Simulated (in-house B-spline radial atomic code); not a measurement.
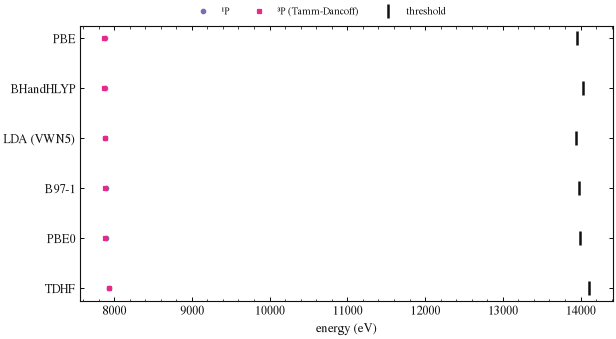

Lu⁶¹⁺ (Z = 71), configuration [He] 2s2 2p6. All runs are linear response, non-relativistic, without spin-orbit coupling, computed with an in-house B-spline radial code. The plot shows the lowest ¹P (full response) and ³P (Tamm-Dancoff) excitations, 2p→3s, by B97-1, BHandHLYP, LDA (VWN5), PBE, PBE0 and TDHF, with each method's ionisation threshold.

How do the methods compare?

Answer. The ¹P energy runs from 7882 eV (PBE) to 7938 eV (TDHF), the ³P energy from 7868 eV (BHandHLYP) to 7928 eV (TDHF). The gap between the two (full singlet less Tamm-Dancoff triplet) is smallest for LDA (VWN5) (9.95 eV) and largest for BHandHLYP (16.6 eV). The thresholds spread from 13.95 keV to 14.11 keV. Relativity, absent here, matters at this nuclear charge. Spin-orbit splitting, absent here, is large and would split and mix these terms.

Run times: 6 timed runs behind this took 0.1 to 0.2 s of wall time each (median 0.2 s), on one thread of Intel Xeon Platinum 8488C (Sapphire Rapids). The hosts were shared, so the times are rough.
